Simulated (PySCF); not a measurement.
## Electronic structure of C2H9NSi (SMILES CN[SiH2]C) in real space

```yaml
atoms:
  - { symbol: C, position_ang: [1.7255, 0.4256, 0.2559] }
  - { symbol: N, position_ang: [0.8858, -0.7493, 0.2957] }
  - { symbol: Si, position_ang: [-0.6678, -0.8625, -0.4404] }
  - { symbol: C, position_ang: [-1.6722, 0.6608, 0.0749] }
  - { symbol: H, position_ang: [1.1022, 1.3091, 0.3711] }
  - { symbol: H, position_ang: [2.4442, 0.3988, 1.0777] }
  - { symbol: H, position_ang: [2.2825, 0.5185, -0.6841] }
  - { symbol: H, position_ang: [1.4414, -1.5917, 0.2997] }
  - { symbol: H, position_ang: [-1.2150, -2.1058, 0.1079] }
  - { symbol: H, position_ang: [-0.6700, -0.9268, -1.9163] }
  - { symbol: H, position_ang: [-1.5755, 0.8595, 1.1380] }
  - { symbol: H, position_ang: [-2.7263, 0.5114, -0.1376] }
  - { symbol: H, position_ang: [-1.3591, 1.5529, -0.4602] }
```

Geometry: GFN2-xTB.

Method: PBE0/pcSseg-1, SCF density, gas phase, non-relativistic (PySCF 2.14.0).

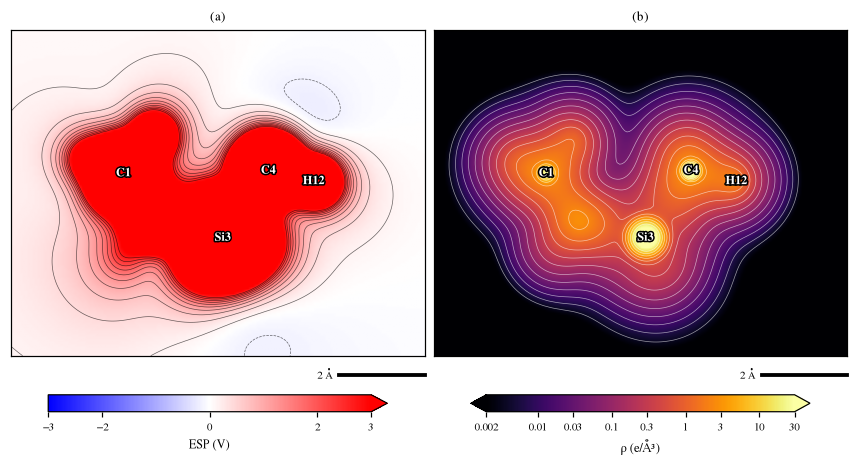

Figure 1. (a) molecular electrostatic potential; (b) total electron density on the plane of atoms Si3, C4 and H12.

What does the map show?

The plane passes through C, Si and H nuclei. C–Si (1.90 Å): ρ at the midpoint is about 0.92 e/Å³. C–H (1.09 Å): ρ at the midpoint is about 1.9 e/Å³. The potential has no marked negative region in this plane.

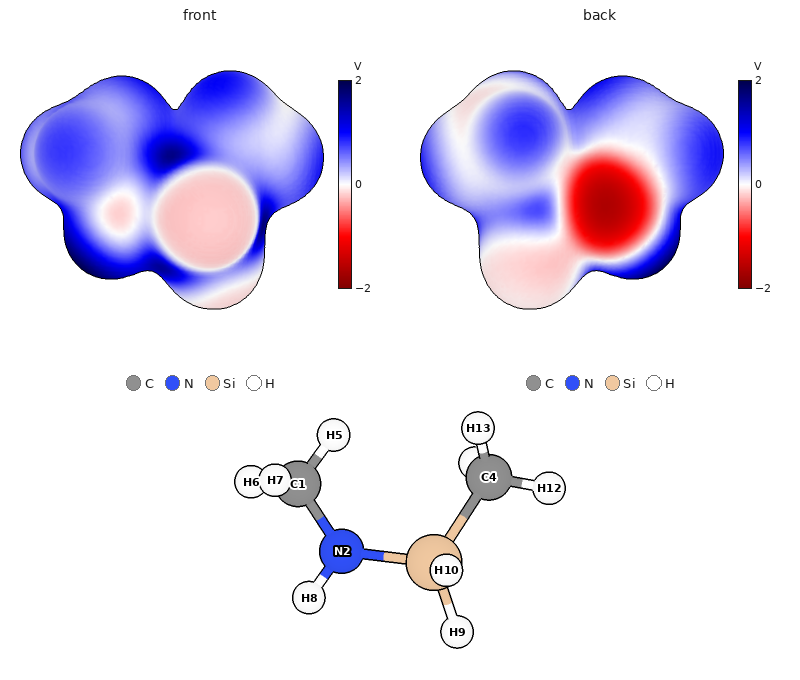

Figure 2. The molecular electrostatic potential painted on the density surface at 0.004 e/bohr³, seen from the front and from behind; red is negative and blue positive. The bare structure is drawn below in the same view.

Describe the electrostatic potential map.

The most negative region (about −1.6 V) lies over N2, the most positive (about +1.9 V) over H8. N2 is a likely acceptor of a hydrogen bond.

How polar is the molecule by this calculation?

Its dipole moment is 0.90 D.

Cost: the PBE0/pcSseg-1 NMR shielding run behind this (13 atoms in its input) needed 11 s of wall time on one thread of Arm Neoverse V2, with a peak memory of 0.55 GiB. The host was shared with other jobs, which can slow a run.
